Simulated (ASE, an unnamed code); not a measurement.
# MgS(100) slab (72 atoms): a short ab initio trajectory, part 2 of 2

How do the atoms of MgS(100) slab (72 atoms) move, and what local order do they keep?

unnamed code; Kohn-Sham DFT, LDA, PAW (set soft_2), plane waves.

The cell: 36 Mg and 36 S. Only the Γ point is sampled, in a cell whose shortest periodic width is 11 Å.

So far. Step 3 (Dynamics started at 300 K): Over the second half of 324 fs the temperature averages 241 K with swings of 36 K r.m.s. The conserved energy stays within 0.047 meV/atom, peak to peak. From first frame to last Mg has the largest mean square displacement, 0.029 Å² at the end; the farthest move is 0.30 Å. The mean temperature of 241 K lies well off the 300 K of the input: without a thermostat, part of the starting kinetic energy flows into potential energy (about half from a start near a minimum).

## 4. Structure statistics late in the run

The g(r) is a mean over the second half; what follows it is taken at the last frame.

Bonds before and after, by the cutoffs listed below:

```csv
pair,bonds before,bonds after,mean before (Å),mean after (Å),spread before (Å),spread after (Å)
Mg-S,198,198,2.600,2.590,0.028,0.094
```

Mean of 15 frames; normalised to the volume that the atoms fill. Pair distribution functions g(r), in bins of 0.2 Å:

```csv
r (Å),total,Mg-Mg,Mg-S,S-S
2.30,0.07,0.00,0.14,0.00
2.50,2.94,0.00,5.89,0.00
2.70,2.31,0.00,4.62,0.00
2.90,0.11,0.00,0.22,0.00
3.10,0.01,0.03,0.00,0.00
3.30,0.18,0.70,0.00,0.01
3.50,1.33,3.46,0.00,1.88
3.70,2.84,4.72,0.00,6.66
3.90,0.56,1.04,0.00,1.21
4.10,0.03,0.12,0.01,0.01
4.30,0.42,0.00,0.83,0.00
4.50,1.32,0.00,2.65,0.00
4.70,0.24,0.00,0.47,0.00
4.90,0.06,0.15,0.00,0.07
5.10,0.62,1.25,0.00,1.22
5.30,0.54,1.03,0.01,1.09
5.50,0.26,0.04,0.47,0.07
5.70,1.58,0.00,3.16,0.00
5.90,1.56,0.02,3.11,0.00
6.10,0.45,0.89,0.34,0.23
6.30,1.52,3.01,0.03,3.02
6.50,0.81,1.32,0.00,1.91
6.70,0.03,0.07,0.00,0.07
6.90,0.00,0.02,0.00,0.00
7.10,0.09,0.27,0.00,0.08
7.30,0.66,1.27,0.00,1.37
7.50,0.40,0.43,0.34,0.52
7.70,1.06,0.07,2.07,0.00
```

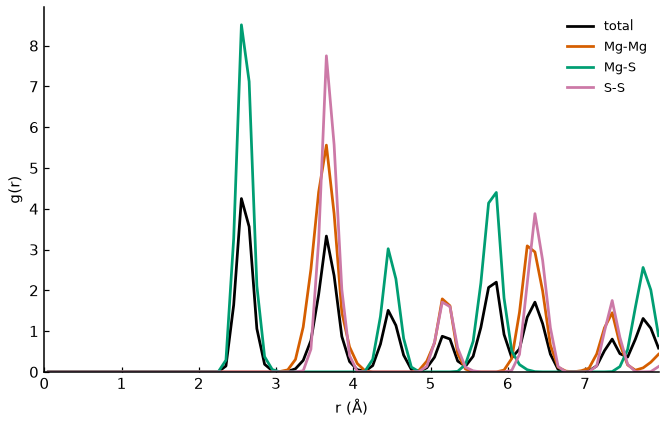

Pair distribution functions.

Bonds by pair of elements; cutoffs follow the first minimum of g(r), held within bounds set by covalent radii, and pairs that aren't listed don't count as bonded:

```csv
pair A-B,cutoff (Å),bonds,mean length (Å),spread (Å),shortest (Å),B about A,A about B
Mg-S,3.23,198,2.59,0.094,2.37,5.5,5.5
```

How many atoms have how many bonded neighbours:

```csv
element,mean,5,6
Mg,5.5,18,18
S,5.5,18,18
```

Bond angles (no mean is given where the spread exceeds 20°):

```csv
angle,count,mean (°),spread (°)
S-Mg-S,450,-,-
Mg-S-Mg,450,-,-
```

Bond length by coordination (bonds to H left out):

```csv
element,coordination,atoms,mean bond length (Å)
Mg,5,18,2.58
Mg,6,18,2.60
S,5,18,2.61
S,6,18,2.57
```

For some of the pairs, g(r) has its first main peak near 3.63 Å (Mg-Mg), 2.58 Å (Mg-S) and 3.68 Å (S-S). Counting bonds as in the table, 50 % of Mg atoms have 5 and as many 6 and 50 % of S atoms have 5 and as many 6 bonded neighbours.

## 5. Single point at the last frame

The last frame is solved once more, with the analyses that the dynamics left out.

File input.yaml:

```yaml
crystal:
  lattice:
    - [11.03087, 0.0, 0.0]
    - [0.0, 11.03087, 0.0]
    - [0.0, 0.0, 21.8]
  atoms:
    - { symbol: Mg, position: [0.00259, 0.00893, 0.32517] }
    - { symbol: S, position: [0.18099, 0.16677, 0.32056] }
    - { symbol: Mg, position: [0.16583, 0.15637, 0.4422] }
    - { symbol: S, position: [0.00131, 0.33548, 0.4406] }
    [... 62 atom lines left out ...]
    - { symbol: Mg, position: [0.82992, 0.83164, 0.44006] }
    - { symbol: S, position: [0.67527, 0.99097, 0.44237] }
    - { symbol: Mg, position: [0.66915, 0.65934, 0.55656] }
    - { symbol: S, position: [0.8405, 0.82952, 0.56375] }
    - { symbol: Mg, position: [0.83202, 0.84413, 0.6723] }
    - { symbol: S, position: [0.66555, 0.00105, 0.67613] }
kpoints:
  mp_grid: { grid: [1, 1, 1] }
hamiltonian:
  xc: lda
scf:
  occupations: { method: fermi_dirac, width: 0.05 }
output:
  forces: true
  populations: true
  dos:
    method: { smearing: { sigma: 0.15 } }
    de: 0.1
    projected: { site_lists: { Mg: [Mg], S: [S] } }
  eigenvalues: true
  write_density: true
  write_potential: true
  volumetric_format: npy
  elf: true
```

Launch:

```bash
$ dft run input.yaml --threads 4 --pin off --max-ram 8192MiB --backend cpu --events-out ev --progress --plain --runs-dir out
```

Numbers of over 12 decimals in the logs are rounded to 6 here.

The program printed:

```text
[...]
Crystal: 72 atoms, lattice volume = 2652.626 Å³
Basis set: ecut = 420 eV, 51813 PW (Γ)
Bands: 360, of which v1, the nominal top of the filled ones, is band 288 counted from 1 (287 counted from 0)
Symmetry: 1 space group operations
[...]
k-points: 1
[...]
SCF iter   1: F=—  HF=-99855.697009 eV  |F-HF|=—  |Δ(HF+E_count)|=         —  Δρ=4.32e-3  dr2=2.18e-1  ethr=1.77e-3  ⟨swp⟩=12.0  Hψ=1953  notcnv=0  defer=3
[...]
SCF iter   8: F=-99855.579651 eV  HF=-99855.579651 eV  |F-HF|=5.14e-8  |Δ(HF+E_count)|=   8.07e-8  Δρ=1.01e-6  dr2=8.54e-8  ethr=1.74e-11  ⟨swp⟩=22.0  Hψ=3224  notcnv=0
SCF 1 converged in 8 iterations: F = -99855.579651 eV  dr2 = 8.54e-8
[...]
WARN: The output density's exchange-correlation potential varies sharply where the density is thin. Do not read a vacuum level from v_tot or v_xc, or from such a field of the output density. On a cell that repeats whose density bears no net charge and no dipole along the vacuum's axis use v_es (v_loc + v_h of the components); [...]
SCF converged after 8 iterations
Free energy (F): -99855.579651 eV
[...]
Internal energy: -99855.579651 eV  (E = F + TS)
E sigma→0 (E₀):  -99855.579651 eV
Fermi energy:    1.647728 eV
[...]
--- Forces (eV/Å), atoms counted from 1 ---
  atom   1  Mg     0.06031226    -0.04918317     0.39060008
  atom   2  S     -0.20207910    -0.08332904     0.24128570
  atom   3  Mg     0.01707236     0.37739692    -0.13625510
  atom   4  S     -0.02201131    -0.16363644     0.19340051
  atom   5  Mg     0.34713144     0.04989218    -0.36810419
  atom   6  S      0.04996948    -0.25785011    -0.60225681
  atom   7  Mg    -0.22136757     0.40559973    -0.28189200
  atom   8  S     -0.17487571     0.20757158    -0.15456044
  atom   9  Mg    -0.34837375    -0.52336075     0.20712001
  atom  10  S      0.69435018     0.09690651     0.09624456
  atom  11  Mg     0.16061950    -0.07094011    -0.12126908
  atom  12  S     -0.53436757     0.16723664    -0.01380635
  atom  13  Mg    -0.31566984    -0.28107031     0.70838706
  atom  14  S      0.25523806     0.30295745    -0.16912701
[...]
atom  71  Mg    -0.14070963    -0.32338053     0.18591509
  atom  72  S     -0.06300821     0.13140269     0.04518666
  max |Σ_I F_I| component: 4.81e-4 eV/Å
--- Band table (eV) ---
[...]
--- Löwdin populations: 72 sites ---
  site symbol       q [e]
     0     Mg      8.5596
     1      S      7.2653
     2     Mg      8.5787
[...]
71      S      7.2738
  spilling = 0.009509 (of n_electrons = 576.000000)
```

Run time: 31 s. Hardware: 4 threads of Arm Neoverse V2, shared host; peak memory 2.5 GiB; 2 min of CPU time.

The program notes that the exchange-correlation potential is rough where the density is thin.

The run gave:

* free energy: -99855.5797 eV
* free energy per atom: -1386.8831 eV/atom
* SCF cycles: 8
* r.m.s. force component: 0.3388 eV/Å
* longest force: 1.274 eV/Å
* Fermi energy: 1.648 eV
* gap (highest filled to lowest empty level): 2.803 eV
* potential in mid-vacuum, over the Fermi level: 3.926 eV
* potential 4.5 Å over the upper face: 3.943 eV
* potential 4.5 Å under the lower face: 3.909 eV
* spilling of the projection: 0.009509

Neighbours are counted within 3.23 Å (Mg-S), the cutoffs taken from the dynamics.

Length of the force by element and coordination:

```csv
element,coordination,atoms,mean length of the force (eV/Å),spread,least,most
Mg,all,36,0.580,0.218,0.213,1.13
Mg,5,18,0.487,0.119,0.245,0.672
Mg,6,18,0.672,0.252,0.213,1.13
S,all,36,0.490,0.255,0.153,1.27
S,5,18,0.386,0.151,0.153,0.708
S,6,18,0.594,0.293,0.254,1.27
```

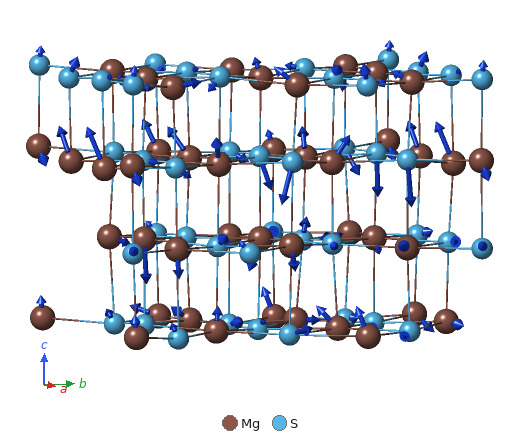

Forces as arrows; the longest in the cell is 1.27 eV/Å. Some periodic images of atoms are drawn too.

Löwdin charges by element and coordination (they lack the spilled electrons, 0.076 e an atom on average):

```csv
element,coordination,atoms,mean charge (e),spread,least,most
Mg,all,36,1.43,0.0092,1.42,1.45
Mg,5,18,1.44,0.0038,1.44,1.45
Mg,6,18,1.43,0.0032,1.42,1.43
S,all,36,-1.28,0.011,-1.3,-1.26
S,5,18,-1.27,0.0053,-1.28,-1.26
S,6,18,-1.29,0.0044,-1.3,-1.28
```

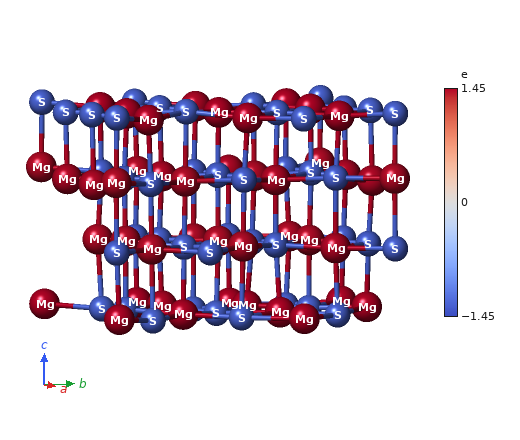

Atoms coloured by Löwdin charge. Some periodic images of atoms are drawn too.

Density of states as counts of states in windows of 1 eV (from the Fermi level), total and the larger projections:

```csv
from (eV),to (eV),total,S p,Mg s,S s
-18,-15,0.0,0.0,0.0,0.0
-15,-14,1.9,0.0,0.8,1.1
-14,-13,22.4,0.3,4.1,18.0
-13,-12,44.7,0.4,2.6,41.5
-12,-11,2.9,0.0,0.1,2.8
-11,-7,0.0,0.0,0.0,0.0
-7,-6,2.9,2.2,0.6,0.1
-6,-5,44.6,36.0,6.6,1.3
-5,-4,39.4,33.2,4.0,1.3
-4,-3,37.9,35.5,1.0,0.2
-3,-2,64.2,61.6,0.6,0.2
-2,-1,26.9,26.3,0.1,0.0
-1,1,0.0,0.0,0.0,0.0
1,2,9.2,0.8,5.5,1.1
2,3,44.8,4.3,18.6,1.3
3,4,40.5,2.6,7.6,1.3
```

The stored curve holds about 288 of the 576 electrons; the rest, give or take the few that broadening carries across the Fermi level, lie in deeper levels below its range.

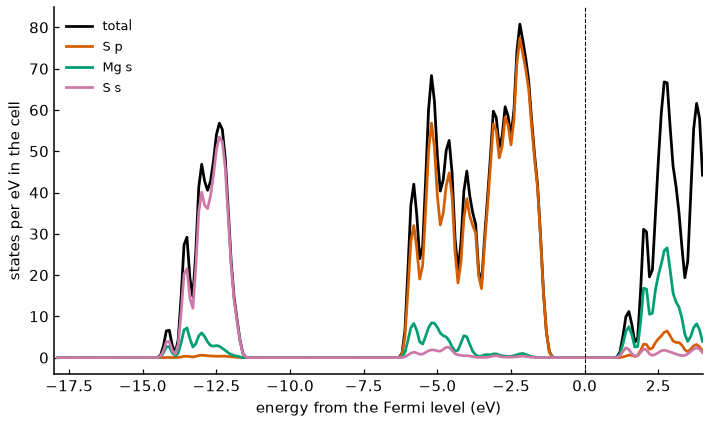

Total and projected density of states, with the broadening of the input.

The levels nearest the highest filled one (over half full), pooled over k-points and spins:

```csv
level less the highest filled one (eV),occupation
-0.255,2
-0.239,2
-0.193,2
-0.168,2
-0.118,2
0,2
2.80,0
2.96,0
3.38,0
3.42,0
3.45,0
3.47,0
```

Planar average of the electrostatic potential energy along the normal, with the Fermi level as zero, after a running mean with a triangular window 4 Å wide at its base:

```csv
height (Å),potential energy (eV)
0.0,3.93
0.9,3.92
1.7,3.91
2.6,3.90
3.5,3.87
4.4,3.58
5.2,1.66
6.1,-2.08
7.0,-4.88
7.8,-4.91
8.7,-4.92
9.6,-5.47
10.5,-5.28
11.2,-5.19
12.1,-5.41
12.9,-5.04
13.8,-4.92
14.7,-4.94
15.6,-2.45
16.4,1.32
17.3,3.53
18.2,3.91
19.0,3.94
19.9,3.94
20.8,3.93
21.7,3.93
```

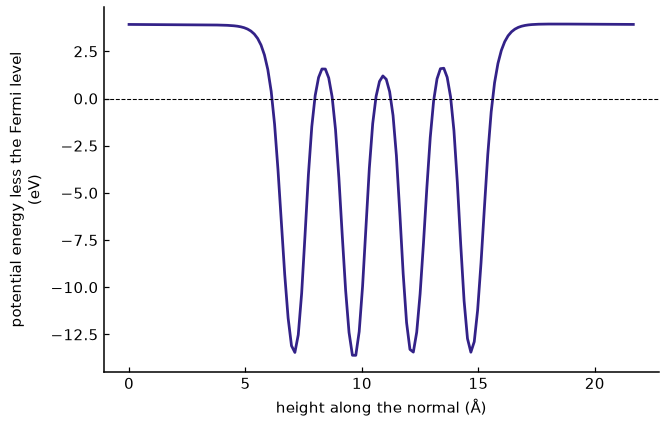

Planar average of the electrostatic potential energy; the dashed line is the Fermi level.

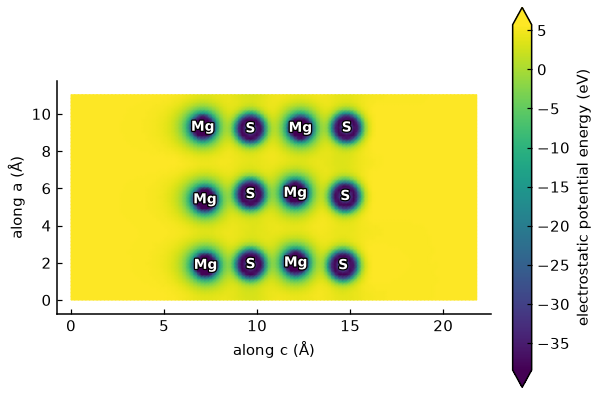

Electrostatic potential energy in the ca plane at fractional y = 0.001, with atoms of Mg and S within 0.2 Å of it. With pseudopotentials it is smooth inside the atoms' cores, unlike the true potential. The map starts off the cell's origin, so that atoms lie inside it.

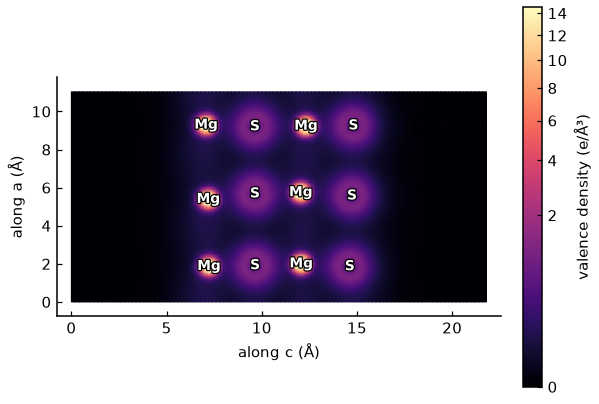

Valence density in the ca plane at fractional y = 0.001, with atoms of Mg and S within 0.2 Å of it. It is the smooth field of the valence electrons, not physical close to the nuclei. The map starts off the cell's origin, so that atoms lie inside it. The colour scale is stretched toward low values.

Mean Löwdin charges: Mg +1.43, S -1.28 e (they miss 0.95 % of the electrons, so they add up to more than the cell's charge). The largest share in the top eV of filled states is S p (99 % of the projected weight), and in the lowest eV of empty states Mg s (76 % of the projected weight). The potential stands 5.35 eV above the highest filled level over the upper face and 5.31 eV under the lower one, a reading of the ionisation potential at this level on the run's k-points, but a rough one: there is no dipole correction, and the values are taken inside the vacuum, not at the faces.

A closer look about Mg35, picked at random: 13 atoms, nearest first, numbered in the order of the input, with positions taken from that point.

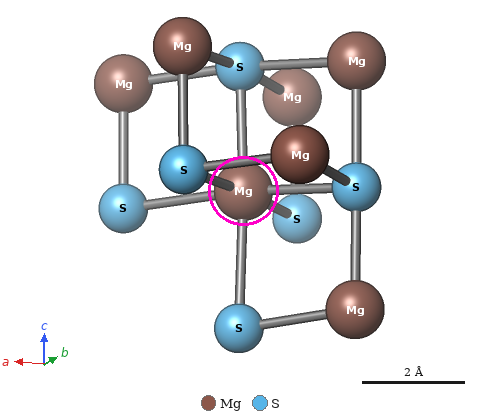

The atoms of the table, within 3.6 Å (arrows a, b, c point along x, y, z); some may hide others; the central atom is ringed.

```csv
atom,x,y,z,distance (Å),bonds,Löwdin charge (e),Fx,Fy,Fz (eV/Å)
Mg35,0.00,0.00,0.00,0.00,6,1.43,0.28,-0.33,-0.70
S36,-1.71,1.79,-0.16,2.48,6,-1.29,-0.22,0.14,0.47
S38,0.06,-0.04,2.52,2.52,6,-1.30,0.09,0.26,-0.78
S28,-1.83,-1.85,-0.03,2.60,6,-1.29,0.15,-0.02,-0.38
S52,1.84,-1.85,-0.11,2.61,6,-1.28,0.48,0.06,0.26
S60,1.92,1.76,-0.08,2.61,6,-1.29,0.28,-0.04,-0.03
S34,0.06,-0.09,-2.76,2.77,5,-1.27,-0.08,0.11,0.11
Mg37,-1.70,-1.78,2.41,3.45,6,1.43,-0.45,-0.39,0.69
Mg45,-1.68,1.87,2.38,3.46,6,1.42,-0.35,0.02,0.64
Mg41,-1.76,1.59,-2.59,3.52,5,1.44,0.06,0.43,-0.01
Mg61,1.85,-1.81,2.40,3.53,6,1.42,0.43,-0.18,0.60
Mg69,1.94,1.75,2.41,3.56,6,1.43,0.05,0.37,0.56
Mg43,0.14,3.56,-0.01,3.57,6,1.43,-0.06,0.09,-0.23
```

The column of bonds counts only the pairs Mg-S within 3.23 Å; other neighbours, such as metal atoms beside each other in a compound, aren't counted, and periodic images can show an atom twice.

## 6. Summary of results

| Property | Result |
| --- | --- |
| mean temperature, second half | 240.6 K |
| temperature swing, second half | 36.4 K |
| slope of the conserved energy against time, by least squares | 0.0038 meV/atom/ps |
| free energy per atom | -1386.8831 eV/atom |
| r.m.s. force component | 0.3388 eV/Å |
| gap (highest filled to lowest empty level) | 2.803 eV |
| potential in mid-vacuum, over the Fermi level | 3.926 eV |
| wall time of the 3 DFT runs | 26 min |

In words: Over the second half of 324 fs the temperature averages 241 K with swings of 36 K r.m.s. The conserved energy stays within 0.047 meV/atom, peak to peak. The mean temperature of 241 K lies well off the 300 K of the input: without a thermostat, part of the starting kinetic energy flows into potential energy (about half from a start near a minimum). The run spans 0.32 ps, too short for its means to be equilibrium values. Counting bonds as in the table, 50 % of Mg atoms have 5 and as many 6 and 50 % of S atoms have 5 and as many 6 bonded neighbours. Between filled and empty levels lie 2.80 eV at Γ alone; the mesh holds the band edges only if they fold onto it, so the gap at this level can be narrower or closed, and states at the surface or the caps may set it. The potential stands 5.35 eV above the highest filled level over the upper face and 5.31 eV under the lower one, a reading of the ionisation potential at this level on the run's k-points, but a rough one: there is no dipole correction, and the values are taken inside the vacuum, not at the faces.

[Logs are printed without paths, hosts, clocks, repeated set-up lines and the standing remarks that a program may print on its own settings, such as how far it seeks lower states.]

[Hosts, paths, dates, database ids (printed as entryN), source tags and the programs' standing remarks are cut or masked in the printed files.]
